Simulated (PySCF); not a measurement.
## NMR shielding calculation of C6H5F3O

System: C6H5F3O.
Method: GIAO wB97X-D/MINI NMR shielding, non-relativistic, gas phase (PySCF 2.14.0).

The geometry comes from this level: GFN2-xTB. It belongs to a series of runs on one base structure; here: wB97X-D/MINI; grid level 4. Figures and captions count atoms from 1; the log counts them from 0 in places.

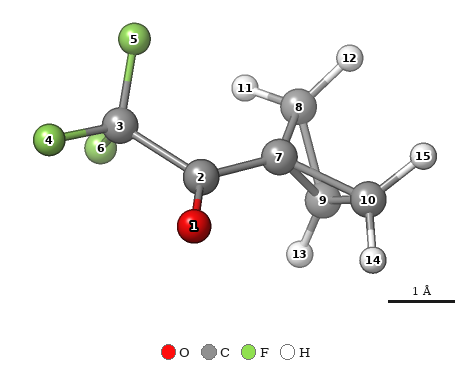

Figure 1. The structure as given in the input (ball-and-stick view, seen at a tilt; atoms are numbered from 1 in the order of the input).

Summary:

| quantity | value |
| --- | --- |
| outcome | converged |
| total energy | −601.707186 hartree |
| HOMO | −11.24 eV |
| LUMO | −1.61 eV |
| dipole moment | 2.43 D |
| isotropic shielding, O | −464.1 ppm |
| isotropic shielding, C | 106.6 to 225.9 ppm |
| isotropic shielding, F | 346.2 to 368.0 ppm |
| isotropic shielding, H | 27.7 to 28.7 ppm |
| hardware | 1 CPU thread, shared host |
| wall time | 19 s |
| peak memory | 0.51 GiB |

Notes:

Settings chosen away from the usual ones: wB97X-D/MINI; grid level 4.

Input file:
```
{"job": {"kind": "nmr", "xc": "wB97X-D", "basis": "MINI", "pop": false, "grid": 4}, "charge": 0, "multiplicity": 1}
O      0.607063    -0.148897    -2.267501
C      0.673757    -0.164480    -1.061445
C      1.902833    -0.816982    -0.357333
F      2.811842    -1.256225    -1.219356
F      2.515389     0.041413     0.475520
F      1.522389    -1.868547     0.395729
C     -0.261082     0.408771    -0.147671
C     -0.425051     0.350531     1.351413
C     -1.528308    -0.149613     0.495735
C     -1.624211     1.000212    -0.431901
H      0.151541    -0.369338     1.917077
H     -0.550567     1.300641     1.856643
H     -1.931343    -1.137639     0.408297
H     -2.049505     0.833925    -1.412554
H     -1.819160     1.984218    -0.024565
```

The first line tells a small driver script what to run in PySCF; the rest is the geometry in Å.

Run as:
```bash
OMP_NUM_THREADS=1 python <driver script> task.json out
```

The program's output:
```
coarse grid: 13960 points
cycle   1  E = -601.2688470118  dE =  2.875e+00  |g| = 9.747e-01  |ddm| = 6.196e+00
cycle   2  E = -601.1094472456  dE =  1.594e-01  |g| = 1.402e+00  |ddm| = 3.345e+00
cycle   3  E = -601.6082746957  dE = -4.988e-01  |g| = 1.352e-01  |ddm| = 2.006e+00
cycle   4  E = -601.6141600621  dE = -5.885e-03  |g| = 5.100e-02  |ddm| = 2.531e-01
cycle   5  E = -601.6150225035  dE = -8.624e-04  |g| = 7.807e-03  |ddm| = 1.009e-01
cycle   6  E = -601.6150586474  dE = -3.614e-05  |g| = 3.108e-03  |ddm| = 2.664e-02
cycle   7  E = -601.6150640918  dE = -5.444e-06  |g| = 9.520e-04  |ddm| = 9.475e-03
final grid: 364960 points
cycle   8  E = -601.7071806427  dE = -5.797e-05  |g| = 3.542e-03  |ddm| = 2.949e-02
cycle   9  E = -601.7071833172  dE = -2.674e-06  |g| = 2.867e-03  |ddm| = 1.053e-02
cycle  10  E = -601.7071855310  dE = -2.214e-06  |g| = 7.675e-04  |ddm| = 4.455e-03
cycle  11  E = -601.7071857049  dE = -1.739e-07  |g| = 1.698e-04  |ddm| = 1.454e-03
cycle  12  E = -601.7071857219  dE = -1.701e-08  |g| = 5.028e-05  |ddm| = 5.154e-04
cycle  13  E = -601.7071857229  dE = -9.929e-10  |g| = 1.366e-05  |ddm| = 1.145e-04
```

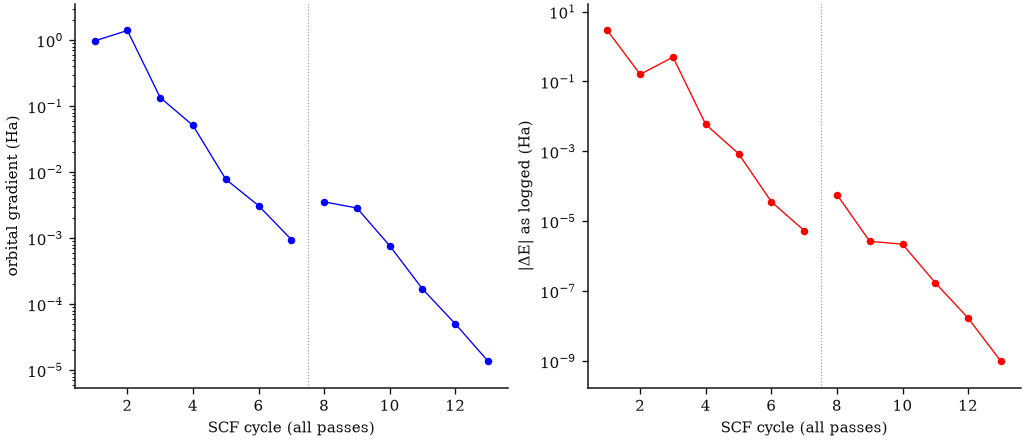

Figure 2. Convergence of the self-consistent field: orbital gradient and size of the energy change against the SCF cycle. The dotted line marks the change from a coarse to the final integration grid. The first 7 cycles use a coarse grid, the final grid takes over at cycle 8, and the field converges after 13 cycles in all.

```
converged SCF energy = -601.7071857229

GIAO shielding tensors (ppm)
atom      isotropic    diamagn.    paramagn.     s11        s22        s33       span
  0 O     -464.109     380.215    -844.324  -1401.482   -466.485    475.638   1877.120
  1 C      106.633     238.884    -132.251     14.271    143.334    162.293    148.022
  2 C      136.247     239.796    -103.549    108.849    145.701    154.191     45.341
  3 F      368.038     455.632     -87.594    313.983    384.633    405.499     91.516
  4 F      346.181     455.837    -109.656    295.786    362.196    380.561     84.775
  5 F      354.506     456.168    -101.662    312.028    365.725    385.766     73.738
  6 C      225.908     230.501      -4.593    182.356    230.416    264.954     82.598
  7 C      187.218     241.073     -53.855    167.263    183.068    211.324     44.061
  8 C      208.122     248.196     -40.073    184.445    215.646    224.277     39.832
  9 C      187.727     245.468     -57.741    169.540    183.288    210.354     40.814
 10 H       27.770      23.998       3.771     21.395     25.868     36.046     14.651
 11 H       28.652      27.640       1.012     23.029     24.481     38.447     15.418
 12 H       27.768      26.384       1.384     22.311     23.620     37.374     15.063
 13 H       27.650      27.173       0.477     21.011     23.493     38.447     17.436
 14 H       28.695      28.895      -0.200     22.838     24.658     38.588     15.750
```

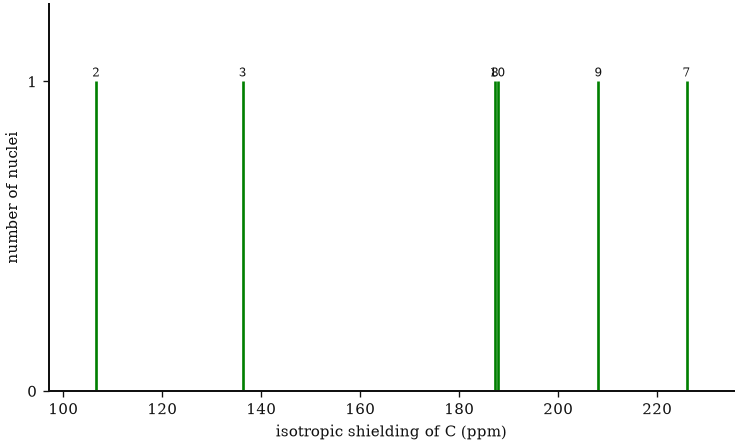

Figure 3. Isotropic shieldings of the carbon nuclei in this fixed geometry, labelled by atom number; shielding grows to the right, so chemical shift grows to the left. The least shielded is C2 (106.6 ppm), the most shielded C7 (225.9 ppm).

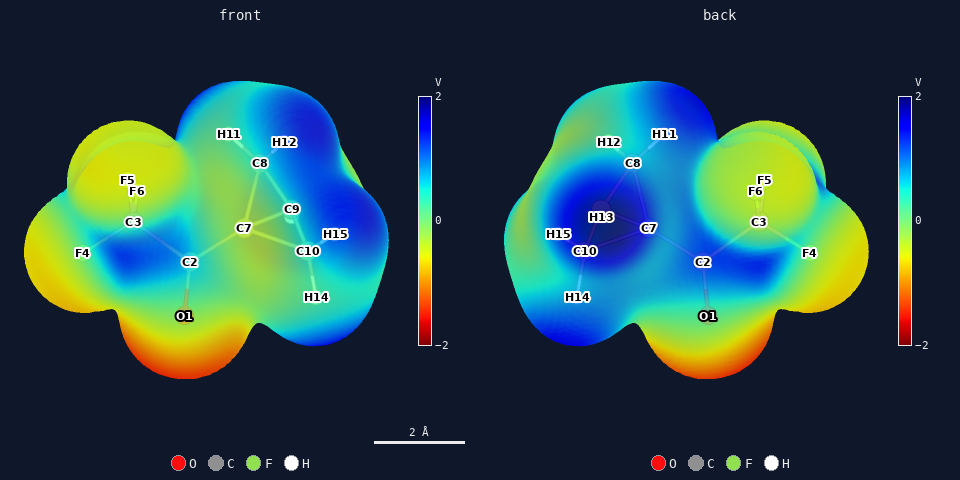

Figure 4. The molecular electrostatic potential painted on the density surface at 0.004 e/bohr³, seen face on and from behind; the colour scale runs from red (negative) to blue (positive). Its dipole moment is 2.43 D.

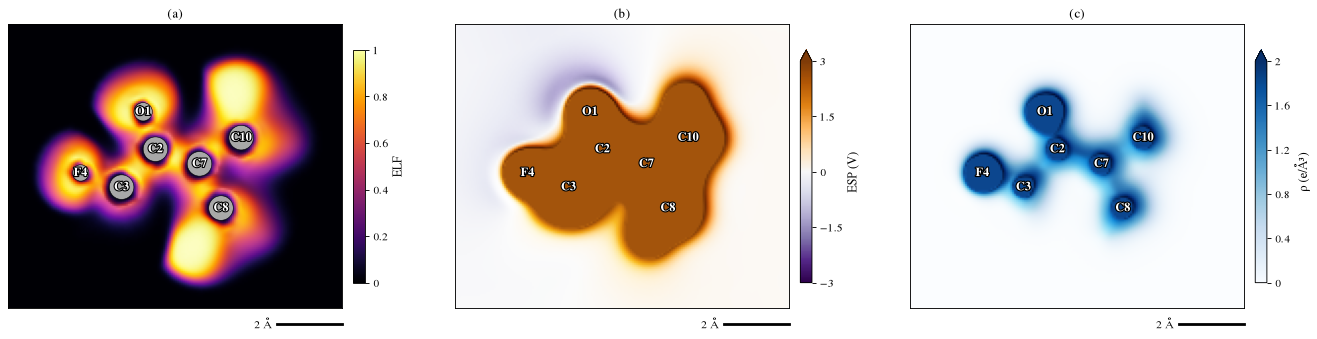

Figure 5. (a) electron localisation function; (b) electrostatic potential; (c) total electron density on the plane of atoms C2, C3 and F4. Grey discs, where drawn, cover atomic cores. C–F (1.33 Å): ρ at the midpoint is about 1.9 e/Å³, with its minimum of 1.5 e/Å³ about 0.5 Å from C; the ELF peaks at about 0.75 between the atoms, which marks a polar covalent bond.

Hardware used: one thread of Arm Neoverse V1. The machine was shared with other jobs.
